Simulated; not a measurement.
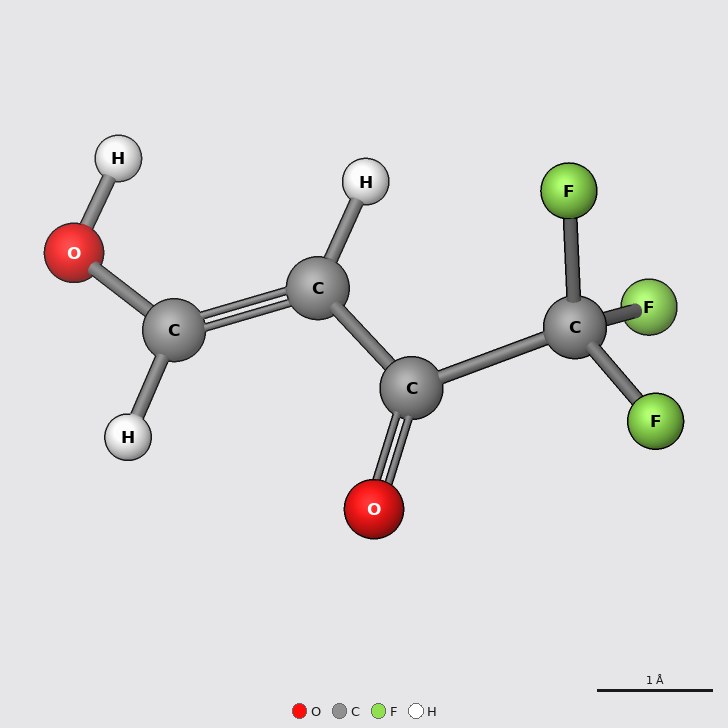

The structure as it stands in the input.

Input file:

```yaml
crystal:
  periodic: [false, false, false]
  atoms:
    - {symbol: O, position_ang: [-1.507704, -1.231132, -0.168669]}
    - {symbol: C, position_ang: [-0.554922, -0.646777, 0.282754]}
    - {symbol: C, position_ang: [0.217677, 0.390786, -0.377038]}
    - {symbol: C, position_ang: [-0.123780, 0.769610, -1.617963]}
    - {symbol: O, position_ang: [0.471694, 1.695228, -2.357757]}
    - {symbol: C, position_ang: [-0.059155, -0.997790, 1.707523]}
    - {symbol: F, position_ang: [1.213582, -1.418725, 1.664598]}
    - {symbol: F, position_ang: [-0.093063, 0.089988, 2.491495]}
    - {symbol: F, position_ang: [-0.791698, -1.939657, 2.268523]}
    - {symbol: H, position_ang: [1.055938, 0.839156, 0.145261]}
    - {symbol: H, position_ang: [-0.964996, 0.310045, -2.126086]}
    - {symbol: H, position_ang: [1.213629, 2.083969, -1.878640]}
basis:
  gaussian: {orbitals: def2-SVP}
hamiltonian: {xc: {name: PBE}, dispersion: d3bjatm}
md: {timestep: 0.5 fs, n_steps: 30, ensemble: nvt_nose_hoover, temperature: 700, initial_velocities: maxwell_boltzmann, seed: 838}
```

Command:

```sh
dft run in.yaml --threads 2 --pin off --events-out ev --progress --plain --max-ram 32768MiB --backend cpu
```

Result (its end):

```
mean field -16411.32647767 eV, -603.1051240578 hartree, gradient 1.5e-5 eV, S^2 0.000000; 0 other end points of the search recorded, 0 dependent functions left out
the calculation of the forces begins
reference -16411.32650209 eV, -603.1051249551 hartree; 35, 35 occupied and 106, 106 virtual orbitals, 1536 factors
1536 factors; their error is unknown
mean field -16411.32647767 eV, -603.1051240578 hartree, gradient 2.1e-5 eV, S^2 0.000000; 1 other end points of the search recorded, 0 dependent functions left out
the calculation of the forces begins
reference -16411.32650209 eV, -603.1051249551 hartree; 35, 35 occupied and 106, 106 virtual orbitals, 1536 factors
md step    30: t =    15.00 fs  T =   455.3 K  F+E_penalty+E_count = -16411.57818670 eV  E_kin = 0.588463 eV  conserved = -16410.99365652 eV  (34 SCF iters)
Total energy: -16411.57821112 eV, -603.1143750913 hartree
Atom 0 at    -1.523870    -1.275254    -0.113883 Å, force     0.913811     1.273614    -0.558654 eV/Å
Atom 1 at    -0.539575    -0.622249     0.264332 Å, force    -0.273690    -1.136195     0.849173 eV/Å
Atom 2 at     0.274669     0.409282    -0.400494 Å, force     0.604474    -0.853315     0.770384 eV/Å
Atom 3 at    -0.117296     0.733803    -1.635342 Å, force    -0.606207     1.962382    -1.912159 eV/Å
Atom 4 at     0.470671     1.744099    -2.366701 Å, force    -0.615666    -1.581643     0.534575 eV/Å
Atom 5 at    -0.053347    -0.978487     1.682219 Å, force     0.013753    -0.482332     1.025844 eV/Å
Atom 6 at     1.241222    -1.443729     1.631452 Å, force    -0.487061     0.545433     0.135231 eV/Å
Atom 7 at    -0.157519     0.067482     2.527797 Å, force     0.843143     0.888668    -0.222607 eV/Å
Atom 8 at    -0.802024    -1.905694     2.282846 Å, force    -0.077566    -0.810243    -0.539996 eV/Å
Atom 9 at     1.258731     0.824873    -0.003986 Å, force    -1.158171    -0.506712     0.086869 eV/Å
Atom 10 at    -1.064655     0.291307    -2.064079 Å, force     0.821973     0.416028     0.032861 eV/Å
Atom 11 at     1.263399     1.980950    -1.840836 Å, force     0.021207     0.284313    -0.201523 eV/Å
Dipole moment:     0.507894     0.575971    -0.367022 e Å
```

The run converged.

Cost: the run behind this (12 atoms in its input) needed 71 s of wall time on 2 threads of AMD EPYC 7R13. The host was shared with other jobs. The program was a development build.
